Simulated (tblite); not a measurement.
**C₂H₂F₄: geometry relaxation**

- system: C₂H₂F₄, SMILES FC(F)C(F)F
- method: GFN2-xTB geometry optimisation, gas phase (tblite 0.8.0)

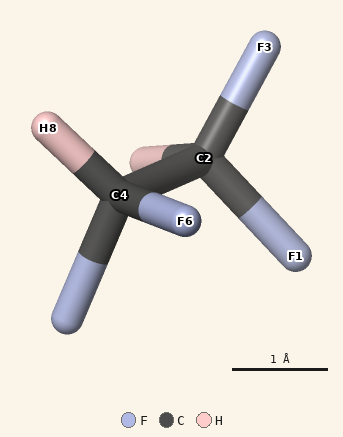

**Figure 1.** The input geometry (stick view, seen at a tilt; atoms are numbered from 1 in the order of the input). Bond lengths as drawn: C–C 1.50 Å, C–F 1.34 to 1.46 Å and C–H 1.05 to 1.12 Å.

### The input
```
{"job": {"xc": "GFN2-xTB", "basis": "xTB", "kind": "relax"}, "charge": 0, "multiplicity": 1}
F      1.101200     0.774100     1.034200
C      0.748800    -0.041000    -0.064800
F      1.406000     0.394700    -1.151400
C     -0.753600    -0.033100    -0.149900
F     -1.177700    -0.555700     1.149700
F     -1.261600     1.214200    -0.195800
H      1.067900    -1.078800     0.223200
H     -1.094800    -0.636700    -0.943600
```

The first line tells a small driver script what to run in tblite; the rest is the geometry in Å.

Run as:
```bash
OMP_NUM_THREADS=1 python <driver script> task.json out
```

### Output
```
step      E/eV     max force
  0    -658.60830    3.132
  1    -658.85573    1.301
  2    -658.90648    0.703
  3    -658.92296    0.513
  4    -658.94743    0.379
  5    -658.95425    0.327
  6    -658.96502    0.269
  7    -658.96944    0.227
  8    -658.97349    0.218
  9    -658.97621    0.161
 10    -658.97877    0.160
 11    -658.98074    0.129
 12    -658.98260    0.113
 13    -658.98411    0.093
 14    -658.98493    0.073
 15    -658.98527    0.057
 16    -658.98552    0.049
 17    -658.98590    0.060
 18    -658.98646    0.093
 19    -658.98720    0.117
 20    -658.98814    0.130
 21    -658.98962    0.144
 22    -658.99248    0.164
 23    -658.99767    0.276
 24    -659.00179    0.255
 25    -659.00298    0.144
 26    -659.00443    0.124
 27    -659.00557    0.105
 28    -659.00705    0.083
 29    -659.00758    0.086
 30    -659.00793    0.076
 31    -659.00836    0.077
 32    -659.00887    0.049
 33    -659.00917    0.092
 34    -659.00962    0.066
 35    -659.01020    0.093
 36    -659.00382    0.487
 37    -659.01128    0.083
 38    -659.01193    0.035
 39    -659.01306    0.144
 40    -659.01392    0.176
 41    -659.01703    0.376
 42    -659.01998    0.189
 43    -659.02726    0.251
 44    -658.97271    1.112
 45    -659.03198    0.184
 46    -659.03497    0.128
 47    -659.04115    0.269
 48    -659.02408    0.887
 49    -659.04854    0.184
 50    -659.05293    0.163
 51    -659.04527    0.745
 52    -659.06486    0.095
 53    -659.07071    0.100
 54    -659.04819    0.785
 55    -659.07749    0.065
 56    -659.08123    0.066
 57    -659.06864    0.618
 58    -659.08590    0.048
 59    -659.08798    0.059
 60    -659.08933    0.210
 61    -659.09088    0.070
 62    -659.09139    0.055
 63    -659.09208    0.037
 64    -659.09215    0.020
 65    -659.09219    0.016
 66    -659.09221    0.011
 67    -659.09223    0.006
 68    -659.09224    0.006
 69    -659.09224    0.004
 70    -659.09224    0.002
```

### Trajectory as extended XYZ (Å, eV, eV/Å), 12 frames, from step=0 to step=70
```
8
Properties=species:S:1:pos:R:3:forces:R:3 step=0 energy=-658.60830
F     1.1012    0.7741    1.0342   -0.0820  -0.7740  -1.4960
C     0.7488   -0.0410   -0.0648    1.2190   0.2510   1.9040
F     1.4060    0.3947   -1.1514   -0.4010  -0.1370   0.4230
C    -0.7536   -0.0331   -0.1499   -0.5290   0.9820   2.9270
F    -1.1777   -0.5557    1.1497    0.4810   0.5750  -2.4190
F    -1.2616    1.2142   -0.1958    0.0940  -0.6680  -0.1710
H     1.0679   -1.0788    0.2232    0.1000   0.5680  -0.3430
H    -1.0948   -0.6367   -0.9436   -0.8820  -0.7970  -0.8240
8
Properties=species:S:1:pos:R:3:forces:R:3 step=6 energy=-658.96502
F     1.1793    0.7825    0.9975    0.0060  -0.1130  -0.0620
C     0.7763   -0.0382    0.0117    0.0570   0.0550  -0.0490
F     1.3583    0.3863   -1.1223   -0.0270   0.0240  -0.1490
C    -0.7602   -0.0268   -0.1036   -0.1260  -0.1420   0.1900
F    -1.2261   -0.5620    1.0472   -0.1710  -0.0150   0.0460
F    -1.2692    1.2069   -0.2101    0.0760   0.0320   0.0030
H     1.1209   -1.0674    0.2138    0.0300   0.0900   0.1140
H    -1.1430   -0.6437   -0.9325    0.1550   0.0690  -0.0940
8
Properties=species:S:1:pos:R:3:forces:R:3 step=12 energy=-658.98260
F     1.2084    0.7812    0.9831   -0.0360   0.0940   0.0130
C     0.7743   -0.0414    0.0166    0.0780   0.0110   0.0810
F     1.3140    0.3815   -1.1430   -0.0650  -0.0430  -0.0360
C    -0.7649   -0.0391   -0.0835   -0.0230   0.0780   0.0190
F    -1.2886   -0.5712    1.0387    0.0360  -0.0550  -0.0130
F    -1.2497    1.2055   -0.1991    0.0020   0.0750   0.0240
H     1.1492   -1.0516    0.2360   -0.0050  -0.1040  -0.0150
H    -1.1065   -0.6273   -0.9470    0.0110  -0.0560  -0.0740
8
Properties=species:S:1:pos:R:3:forces:R:3 step=19 energy=-658.98720
F     1.2070    0.8083    0.9699    0.0170  -0.0100  -0.0420
C     0.7745   -0.0403    0.0258   -0.0070  -0.0250  -0.0120
F     1.2960    0.3552   -1.1536    0.0100  -0.0090   0.0230
C    -0.7649   -0.0359   -0.0775    0.0460   0.0240  -0.0540
F    -1.2944   -0.6000    1.0262   -0.0010   0.0510  -0.0320
F    -1.2388    1.2157   -0.1795   -0.0440  -0.0580   0.0910
H     1.1449   -1.0539    0.2492    0.0140   0.0240   0.0610
H    -1.0882   -0.6114   -0.9587   -0.0360   0.0020  -0.0350
8
Properties=species:S:1:pos:R:3:forces:R:3 step=25 energy=-659.00298
F     1.2219    0.9412    0.8312   -0.0180   0.0400   0.0740
C     0.7775   -0.0334    0.0282   -0.0750  -0.0570   0.0150
F     1.3223    0.1781   -1.1851    0.0320  -0.0830  -0.0670
C    -0.7621   -0.0284   -0.0884    0.0030   0.0600  -0.0030
F    -1.2901   -0.7529    0.9161   -0.0240  -0.0960   0.1050
F    -1.2540    1.2118    0.0203   -0.0670   0.0890  -0.0470
H     1.1103   -1.0067    0.4213    0.1190  -0.0070  -0.0390
H    -1.0897   -0.4722   -1.0419    0.0310   0.0540  -0.0400
8
Properties=species:S:1:pos:R:3:forces:R:3 step=31 energy=-659.00836
F     1.2232    0.9894    0.7747   -0.0070  -0.0020  -0.0270
C     0.7763   -0.0347    0.0340    0.0170  -0.0030   0.0080
F     1.3248    0.0853   -1.1939   -0.0130   0.0080   0.0270
C    -0.7661   -0.0210   -0.0864   -0.0090   0.0240  -0.0030
F    -1.2944   -0.8143    0.8685   -0.0120  -0.0150  -0.0080
F    -1.2712    1.2089    0.0960    0.0550  -0.0530  -0.0100
H     1.1259   -0.9799    0.4828   -0.0300   0.0310  -0.0140
H    -1.0823   -0.3960   -1.0739    0.0010   0.0090   0.0260
8
Properties=species:S:1:pos:R:3:forces:R:3 step=38 energy=-659.01193
F     1.2276    1.0748    0.6477   -0.0120  -0.0180   0.0030
C     0.7767   -0.0323    0.0409    0.0050   0.0160  -0.0110
F     1.3312   -0.0624   -1.1896   -0.0060  -0.0190   0.0000
C    -0.7670   -0.0169   -0.0881    0.0140   0.0070  -0.0030
F    -1.2990   -0.9229    0.7602    0.0070   0.0150  -0.0310
F    -1.2696    1.1802    0.2436   -0.0170   0.0030   0.0140
H     1.1167   -0.9169    0.6017    0.0140   0.0030   0.0110
H    -1.0804   -0.2658   -1.1147   -0.0050  -0.0080   0.0170
8
Properties=species:S:1:pos:R:3:forces:R:3 step=44 energy=-658.97271
F     1.2156    1.2567    0.2378   -0.1680  -1.0230  -0.2120
C     0.7754   -0.0279    0.0578    0.4350   0.1730  -0.2210
F     1.3416   -0.5010   -1.1037   -0.3760   0.3860   0.9460
C    -0.7663   -0.0027   -0.0927   -0.4150  -0.0410   0.0630
F    -1.2995   -1.1805    0.3792    0.3700   1.0080  -0.2910
F    -1.2505    1.0263    0.6663    0.1130  -0.8890  -0.4970
H     1.1109   -0.6639    0.9205   -0.1400   0.4280  -0.5660
H    -1.0910    0.1306   -1.1634    0.1820  -0.0420   0.7780
8
Properties=species:S:1:pos:R:3:forces:R:3 step=50 energy=-659.05293
F     1.2179    1.2277    0.2554    0.0370  -0.1300  -0.0910
C     0.7755   -0.0280    0.0525    0.0380   0.0540   0.0320
F     1.3374   -0.4740   -1.0908   -0.0460   0.0280   0.1070
C    -0.7651   -0.0033   -0.0950   -0.0430   0.0250   0.0770
F    -1.2936   -1.1449    0.3954    0.0660   0.0830  -0.0440
F    -1.2604    1.0123    0.6374   -0.0320  -0.1460  -0.0580
H     1.1118   -0.6645    0.8901   -0.0720   0.0580  -0.0930
H    -1.0874    0.1125   -1.1433    0.0520   0.0270   0.0700
8
Properties=species:S:1:pos:R:3:forces:R:3 step=57 energy=-659.06864
F     1.2436    1.2570   -0.1003   -0.1470  -0.5960   0.0740
C     0.7708   -0.0099    0.0601    0.2900   0.0840  -0.1190
F     1.3158   -0.7710   -0.9246   -0.1970   0.3320   0.4000
C    -0.7623    0.0124   -0.0873   -0.2870  -0.0330   0.1170
F    -1.2585   -1.2440    0.0686    0.1950   0.5690  -0.0680
F    -1.2832    0.7780    0.9098    0.1470  -0.3480  -0.4520
H     1.0864   -0.4039    1.0497   -0.0250   0.1510  -0.3310
H    -1.0763    0.4191   -1.0741    0.0230  -0.1590   0.3790
8
Properties=species:S:1:pos:R:3:forces:R:3 step=63 energy=-659.09208
F     1.2527    1.2411   -0.0880   -0.0130  -0.0310   0.0150
C     0.7718   -0.0079    0.0610    0.0080   0.0060   0.0010
F     1.3064   -0.7568   -0.9211   -0.0160   0.0000   0.0030
C    -0.7629    0.0153   -0.0849   -0.0050  -0.0010  -0.0030
F    -1.2516   -1.2289    0.0746    0.0250   0.0200  -0.0080
F    -1.2943    0.7765    0.8898    0.0130  -0.0070  -0.0180
H     1.0910   -0.4082    1.0350    0.0030   0.0150   0.0010
H    -1.0768    0.4064   -1.0646   -0.0150  -0.0020   0.0100
8
Properties=species:S:1:pos:R:3:forces:R:3 step=70 energy=-659.09224
F     1.2543    1.2396   -0.0924    0.0020   0.0000   0.0000
C     0.7717   -0.0071    0.0611    0.0000  -0.0010   0.0010
F     1.3045   -0.7622   -0.9170   -0.0020   0.0010   0.0010
C    -0.7626    0.0161   -0.0859   -0.0010   0.0010   0.0000
F    -1.2466   -1.2301    0.0672    0.0010   0.0000   0.0000
F    -1.2942    0.7713    0.8929   -0.0010  -0.0010   0.0000
H     1.0898   -0.4014    1.0380   -0.0010   0.0000  -0.0020
H    -1.0806    0.4115   -1.0622    0.0010  -0.0010   0.0000
```

### Results in brief

```json
{"quantity": "outcome", "value": "converged"}
{"quantity": "total energy", "value": "−659.0922 eV"}
{"quantity": "hardware", "value": "1 CPU thread, shared host"}
{"quantity": "peak memory", "value": "0.18 GiB"}
```

Cost: the GFN2-xTB geometry optimisation behind this (8 atoms in its input) took 0.21 s (wall time) on one thread of Intel Xeon Platinum 8488C. The machine was shared, so the time is rough.
